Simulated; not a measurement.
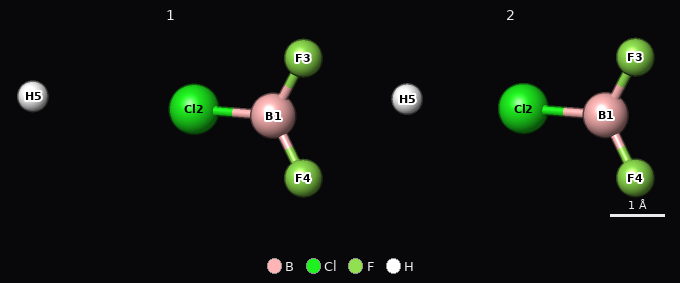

Two geometries of BHClF2 (multiplicity 2), drawn at one scale. One is the start of a relaxation, the other its converged end. Style: ball-and-stick. Shown at a tilt.

These are results of UKS PBE/def2-SVP, not measurements. Settings: collinear spin; force threshold 0.03 eV/Å; at most 50 steps.

**Which one is relaxed?**

Structure 1 is the relaxed one. The run was meant to prepare an end point of a later path (reaction) calculation, from a guessed geometry; whether the relaxed structure still is that end point isn't judged here. Over 11 accepted moves (13 points after the start) the energy falls by 2.01 kcal/mol. Largest force component: 1.4 eV/Å at the start, 0.0019 eV/Å at the end. The line search rejected the trial steps at points 3, 11 of the run, counted from 0. The atom that moves furthest after the best rigid fit is H5 (0.75 Å). By element the largest moves are H 0.75 Å, Cl 0.23 Å, F 0.18 Å, B 0.17 Å. Some distances before and after: B1–Cl2 1.820 → 1.754 Å.

Limits of the set-up: the start holds two separate molecules, 2.6 Å apart at their closest, whose relative position is a soft coordinate and is computed without a dispersion correction.

Timing: the PBE/def2-SVP relaxation behind this (5 atoms in its input) needed 38 s of wall time on one thread of Arm Neoverse V1, with a peak memory of 0.14 GiB. Command: `dft run input.yaml --threads 1 --pin off --max-ram 2048MiB --backend cpu --events-out ev --progress --plain --runs-dir out`. The host was shared with other jobs. The program was a development build.
